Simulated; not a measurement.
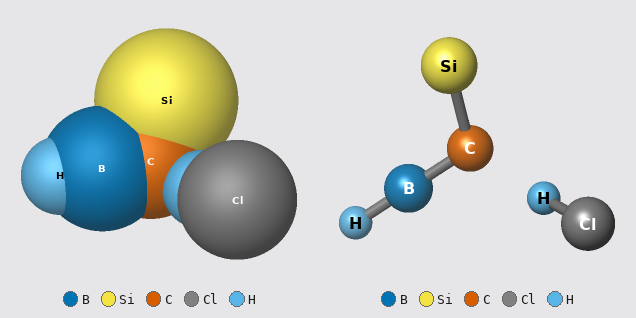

Two views of one molecule.

The computed structure is the end point of a PBE-D4/def2-SVP optimisation. No frequency run is at hand to confirm it as a minimum.

**Give the formula.**

CH₂BClSi, 6 atoms: 1 carbon, 2 hydrogen, 1 boron, 1 chlorine and 1 silicon. Judged by distances it falls into 2 fragments: CHBSi, HCl.

**Which point group does it belong to?**

C1.

**How many bonds of each kind are drawn?**

1 C–B, 1 C–Si, 1 B–H, 1 Cl–H. Sticks follow a distance rule.

The calculation behind this (6 atoms in its input) took 49 s on 2 threads of Intel Xeon Platinum 8175M. The host was shared with other jobs. The program was a development build.
